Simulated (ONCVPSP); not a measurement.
**Oxygen: generating and testing an ONCV potential**

Do these settings give a usable potential? It is generated, then checked for transferability, scattering, ghosts and hardness.

Program: ONCVPSP 4.0.1.1 (patched build). Reference atom: LDA (Perdew-Wang 92), scalar-relativistic, spherical and spin-unpolarised. All values are calculated.

## 1. Starting point

The settings as typed:

```
element                 : oxygen (O, Z = 8)
type                    : optimised norm-conserving Vanderbilt (ONCV)
frozen core             : [He]
valence charge          : 6
reference configuration : 2s2 2p4
partial waves           : 2s: rc 0.75 bohr, ncon 4, nbas 7, qcut 11.1 1/bohr, 2 projectors, debl 1.4 Ha; 2p: rc 1.35 bohr, ncon 4, nbas 8, qcut 5.7 1/bohr, 3 projectors, debl 1.9 Ha
local potential         : polynomial inside 0.55 bohr (lpopt 5, dvloc0 1 Ha)
core correction         : polynomial model core, fcfact 0.3
```

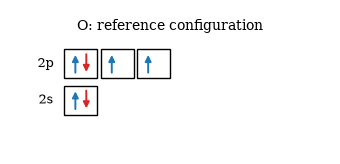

The outer shells as boxes. The arrows follow Hund's rule for the drawing; the calculation itself is spin-unpolarised.

## 2. Generation

Input file O.dat:

```
# ATOM AND REFERENCE CONFIGURATION
# atsym  z   nc   nv     iexc    psfile
  O 8.00    1    2  -001012      upf
#
#   n    l    f
    1    0    2.00
    2    0    2.00
    2    1    4.00
#
# PSEUDOPOTENTIAL AND OPTIMIZATION
# lmax
    1
#
#   l,   rc,      ep,       ncon, nbas, qcut
    0    0.75    0.00    4    7   11.10
    1    1.35    0.00    4    8    5.70
#
# LOCAL POTENTIAL
# lloc, lpopt,  rc(5),   dvloc0
    4    5    0.55    1.00
#
# VANDERBILT-KLEINMAN-BYLANDER PROJECTORs
# l, nproj, debl
    0    2    1.40
    1    3    1.90
#
# MODEL CORE CHARGE
# icmod, fcfact, rcfact
    1    0.30    0.00
#
# LOG DERIVATIVE ANALYSIS
# epsh1, epsh2, depsh
   -2.00    5.00    0.02
#
# OUTPUT GRID
# rlmax, drl
    6.00    0.01
#
# TEST CONFIGURATIONS
# ncnf
    4
# nvcnf
#   n    l    f
    2
    2    0    2.00
    2    1    3.00
#
    2
    2    0    2.00
    2    1    2.00
#
    2
    2    0    2.00
    2    1    1.00
#
    2
    2    0    1.00
    2    1    5.00
#
```

On the command line:

```console
$ oncvpsp.x < O.dat > O.out
```

The output, O.out (without the consistency checks and plot data):

```text
ONCVPSP  (Optimized Norm-Conservinng Vanderbilt PSeudopotential)
scalar-relativistic version 4.0.1.1, modified

#   n    l    f        energy (Ha)
    1    0    2.00    -1.8774045E+01
    2    0    2.00    -8.7292515E-01
    2    1    4.00    -3.3800406E-01

Reference configufation results
  iterations    24
  all-electron total energy (Ha)   -7.45263262D+01

Begin loop to  construct optimized pseudo wave functions
and semi-local pseudopoentials for all angular momenta

   Wellstate for l =  0  n =  3
     eigenvalue =   0.5271
     asymptotic potential =   1.0271
     half-point radius =  3.3699

Calculating optimized projector #   1

 for l=   0

    Fraction of norm inside rc  0.228098
    Optimizing pswf for qcut=  11.08 a_B^-1,  ecut=  61.35 Ha
    Residual kinetic energy error=  2.25D-05 Ha

    Energy error per electron        Cutoff
         Ha          eV             Ha
         0.01000     0.27211       30.82
         0.00100     0.02721       44.42
         0.00010     0.00272       55.07
         0.00001     0.00027       74.03

Calculating optimized projector #   2

 for l=   0

    Fraction of norm inside rc  0.051566
    Optimizing pswf for qcut=  11.08 a_B^-1,  ecut=  61.35 Ha
    Residual kinetic energy error=  7.64D-05 Ha

    Energy error per electron        Cutoff
         Ha          eV             Ha
         0.01000     0.27211       21.66
         0.00100     0.02721       36.43
         0.00010     0.00272       50.66
         0.00001     0.00027      258.51

   Wellstate for l =  1  n =  4
     eigenvalue =   1.5620
     asymptotic potential =   2.0620
     half-point radius =  3.9846

   Wellstate for l =  1  n =  4
     eigenvalue =   3.4620
     asymptotic potential =   3.9620
     half-point radius =  2.5944

Calculating optimized projector #   1

 for l=   1

    Fraction of norm inside rc  0.638404
    Optimizing pswf for qcut=   5.70 a_B^-1,  ecut=  16.24 Ha
    Residual kinetic energy error=  2.33D-02 Ha

    Energy error per electron        Cutoff
         Ha          eV             Ha
         0.01000     0.27211       24.58
         0.00100     0.02721      100.65
         0.00010     0.00272      118.44
         0.00001     0.00027      161.95

Calculating optimized projector #   2

 for l=   1

    Fraction of norm inside rc  0.080976
    Optimizing pswf for qcut=   5.70 a_B^-1,  ecut=  16.24 Ha
    Residual kinetic energy error=  2.04D-02 Ha

    Energy error per electron        Cutoff
         Ha          eV             Ha
         0.01000     0.27211       18.29
         0.00100     0.02721       37.16
         0.00010     0.00272       75.06
         0.00001     0.00027      118.28

Calculating optimized projector #   3

 for l=   1

    Fraction of norm inside rc  0.130697
    Optimizing pswf for qcut=   5.70 a_B^-1,  ecut=  16.24 Ha
    Residual kinetic energy error=  8.66D-02 Ha

    Energy error per electron        Cutoff
         Ha          eV             Ha
         0.01000     0.27211       23.47
         0.00100     0.02721       49.94
         0.00010     0.00272      169.56
         0.00001     0.00027      193.90

Construct Vanderbilt / Kleinmman-Bylander projectors

B matrix Hermiticity error, ll=   0
   1   2    6.5160E-05

  Orthonormal projector coefficients  2.1583E+01  7.9387E+00

B matrix Hermiticity error, ll=   1
   1   2   -7.9749E-05
   1   3   -1.6076E-04
   2   3   -6.0455E-05

  Orthonormal projector coefficients  6.1851E+01 -5.8396E+00 -4.1531E+00

Model core correction analysis
  based on d2Exc/dn_idn_j

d2excae - all-electron derivatives

   -4.339465D-02   -3.668015D-02
   -3.668162D-02   -3.414262D-02

d2excps - pseudofunction derivatives with no core correction

   -4.428418D-02   -3.996666D-02
   -3.996766D-02   -3.625502D-02

rms 2nd derivative error    2.590980E-03

Polynomial model core charge

d2excps - pseudofunction derivatives with core correction

   -4.238998D-02   -3.842188D-02
   -3.842273D-02   -3.496253D-02

rms 2nd derivative error    1.391645E-03

Pseudoatom total energy  -15.574791

Diagnostic tests using Vanderbilt-Kleinman-Bylander pseudopotentials
  1 or more projectors used as specified by nproj input data

   l    rcore       rmatch      e in        delta e   norm test  slope test

   0   0.7525286   0.7753770  -0.8729252  -0.0000146   1.0000481   1.0000052
   0   0.7525286   0.7753770   0.5270748   0.0000324   1.0002135   1.0002135

   1   1.3524621   1.3935258  -0.3380041  -0.0000036   1.0000457   1.0000578
   1   1.3524621   1.3935258   1.5619959   0.0000069   1.0001393   1.0001393
   1   1.3524621   1.3935258   3.4619959   0.0000676   1.0001700   1.0001700

 Testing for bound ghosts
   n   l    E NL Schr. Eq   E Basis Diag.   E Cutoff

   1   0       -0.872940       -0.746318    328.68

   2   1       -0.338008       -0.330515    215.65

 Testing for highly-localized positive-energy ghosts
       l    <radius>/rc     E Basis Diag.   E Cutoff

       1        0.391747      118.269901    215.65  WARNING - GHOST(+)

       1        0.729245      196.797964    215.65  WARNING - GHOST(+)

Test configuration 0

   n   l     f        eae           eps        diff
   1   0  2.0000  -18.77404474
   2   0  2.0000   -0.87292515   -0.87293971   -1.46D-05
   2   1  4.0000   -0.33800406   -0.33800767   -3.61D-06

    Total energies and differences
      AE_ref= -7.45263262D+01  AE_tst= -7.45263262D+01  dif=  0.00D+00
      PS_ref= -1.55747906D+01  PS_tst= -1.55747906D+01  dif=  0.00D+00
      PSP excitation error=  0.00D+00

Test configuration 1

   n   l     f        eae           eps        diff
   1   0  2.0000  -19.46682094
   2   0  2.0000   -1.44792827   -1.44764100    2.87D-04
   2   1  3.0000   -0.90366975   -0.89908321    4.59D-03

    Total energies and differences
      AE_ref= -7.45263262D+01  AE_tst= -7.39168521D+01  dif=  6.09D-01
      PS_ref= -1.55747906D+01  PS_tst= -1.49669305D+01  dif=  6.08D-01
      PSP excitation error=  1.61D-03

Test configuration 2

   n   l     f        eae           eps        diff
   1   0  2.0000  -20.35414580
   2   0  2.0000   -2.13229951   -2.12619121    6.11D-03
   2   1  2.0000   -1.59331328   -1.57260907    2.07D-02

    Total energies and differences
      AE_ref= -7.45263262D+01  AE_tst= -7.26779270D+01  dif=  1.85D+00
      PS_ref= -1.55747906D+01  PS_tst= -1.37393282D+01  dif=  1.84D+00
      PSP excitation error=  1.29D-02

Test configuration 3

   n   l     f        eae           eps        diff
   1   0  2.0000  -21.42043782
   2   0  2.0000   -2.90719435   -2.88464011    2.26D-02
   2   1  1.0000   -2.39037665   -2.33419001    5.62D-02

    Total energies and differences
      AE_ref= -7.45263262D+01  AE_tst= -7.06945413D+01  dif=  3.83D+00
      PS_ref= -1.55747906D+01  PS_tst= -1.17923909D+01  dif=  3.78D+00
      PSP excitation error=  4.94D-02

Test configuration 4

   n   l     f        eae           eps        diff
   1   0  2.0000  -18.79640493
   2   0  1.0000   -0.88977606   -0.89046304   -6.87D-04
   2   1  5.0000   -0.35267033   -0.35456700   -1.90D-03

    Total energies and differences
      AE_ref= -7.45263262D+01  AE_tst= -7.39903138D+01  dif=  5.36D-01
      PS_ref= -1.55747906D+01  PS_tst= -1.50393639D+01  dif=  5.35D-01
      PSP excitation error=  5.86D-04
```

Run time: 2.1 s. Hardware: 1 thread of Intel Xeon 6975P-C, shared host.

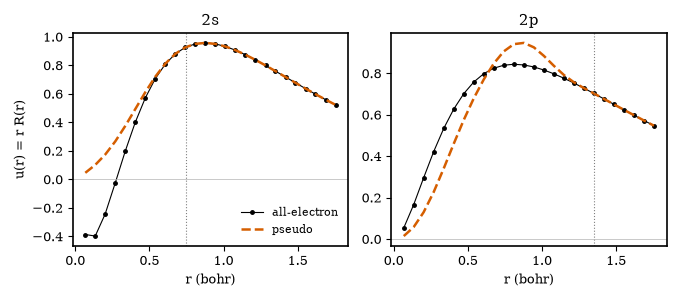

Bound waves of the atom and their pseudo partners (2s, 2p), with the matching radii dotted. The curves join 26 sampled radii.

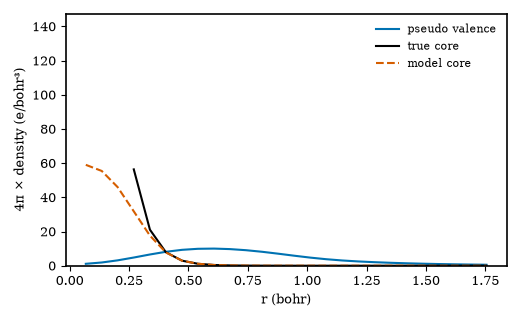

Valence density, true core and model core. The true core is left out near the nucleus, where the program caps it.

## 3. Transferability, from the output's test configurations

Excitation and ionisation energies from 2s2 2p4, with the error of the potential.

| valence configuration | charge | ΔE all-electron (eV) | error AE − PS (meV) |
| --- | --- | --- | --- |
| 2s2 2p3 | +1 | 16.585 | +44 |
| 2s2 2p2 | +2 | 50.297 | +351 |
| 2s2 2p1 | +3 | 104.269 | +1344 |
| 2s1 2p5 | 0 | 14.586 | +16 |

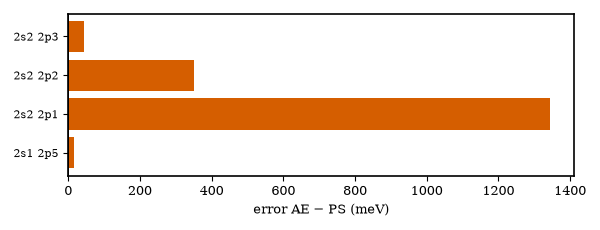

Error of the potential in each test configuration.

## 4. Logarithmic derivatives

Taken from the files of the generation run. The phase is arctan(r·R′/R) of the radial function R, unwrapped, with energies in Ha. A pole is an energy at which the radial function vanishes at the test radius. The pseudo phase is shifted by a multiple of π to meet the all-electron one at the reference energy. Levels narrower than the energy grid can be missing from the poles. The last column is the largest difference on the grid between −0.5 and +0.5 Ha.

```tsv
channel	radius (bohr)	reference (Ha)	poles AE	poles PS	window around the reference with phases within 0.05 rad (Ha)	largest difference near zero (rad)
s	0.76	-0.87	none	none	the whole range	0.000
p	1.37	-0.34	0.76	0.76	the whole range	0.000
```

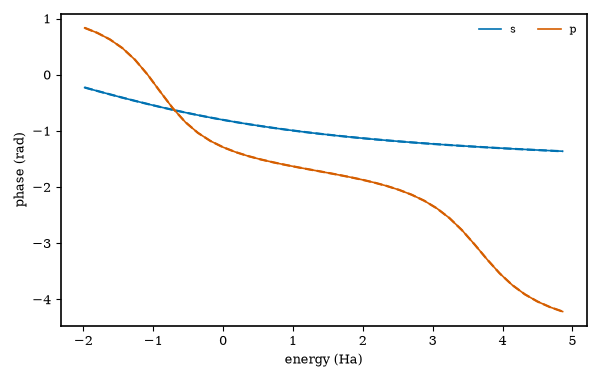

Phases by channel: all-electron solid, pseudo dashed.

## 5. Convergence and ghost test

From the same output: the cutoffs (Ha) at which the residual kinetic energy of the hardest occupied pseudo-wave falls to 1 and 0.1 mHa per electron are 101 Ha and 118 Ha.

The program's own ghost test: no bound ghost flagged; GHOST(+) flagged for p at 3218.3 eV, p at 5355.1 eV.

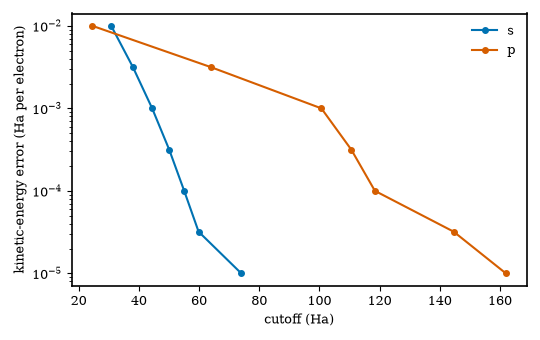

Convergence profile of the first projector's wave in each channel.

## 6. Results

| quantity | value |
| --- | --- |
| cutoffs for 1 and 0.1 mHa per electron, occupied waves | 101 Ha and 118 Ha |
| bound ghosts | none found |
| GHOST(+) flags | p at 3218 eV (1 near or above the test basis's cutoff) |
| largest test error (AE − PS) | +1344 meV, for 2s2 2p1 |
| largest phase difference near zero energy, channels read | 0.000 rad |
| rms error of d²Exc/dn², without and with the model core | 2.59 and 1.39 mHa |

In words: By total energies transferability is poor: the largest error is 1344 meV on 104.3 eV, for 2s2 2p1. That test lies far up in energy; among those under 40 eV, nearer to bonding, the largest error is 44 meV. The potential is very hard: the looser tolerance needs 101 Ha. At the looser tolerance the 2p wave is the slowest; 2s needs 44 Ha. It is free of bound ghosts as far as tested. Near zero energy the phases of the channels with partial waves agree within 0.001 rad. The program also flags highly localised states, GHOST(+) (p). All of this concerns the isolated atom, not yet a solid.
